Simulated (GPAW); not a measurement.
# Eigenchannels: cyclohexanedithiol between two Cu chains

The transmission of cyclohexanedithiol between two Cu chains is taken apart here into eigenchannels, independent ways through the junction (PBE in GPAW, DZP basis). They are numbered by size at each energy, so that one number can stand for different waves at different energies. Both spins are treated alike.

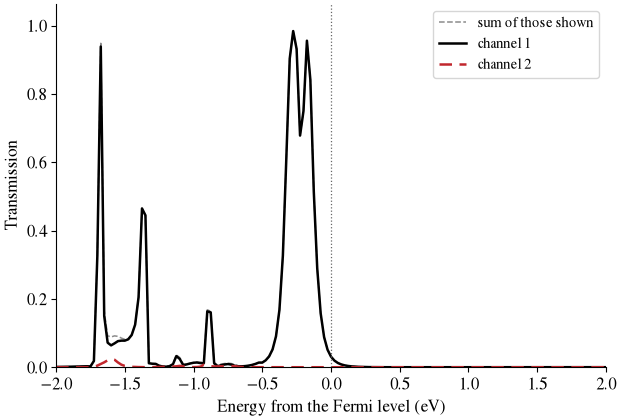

At the Fermi level channel 1, channel 2 and channel 3 pass 0.03, 0.00 and 0.00 of an electron wave for each spin; at low temperature practically all the current takes one of them.

Values given without a source come from calculations.

Measured cost: 2.7 min on 1 thread of Arm Neoverse V1, shared host (GPAW, transmission, PBE, LCAO, Cu6H5C3S, 30 atoms, k-mesh 1×1×3, basis dzp, transverse mesh 1×1).
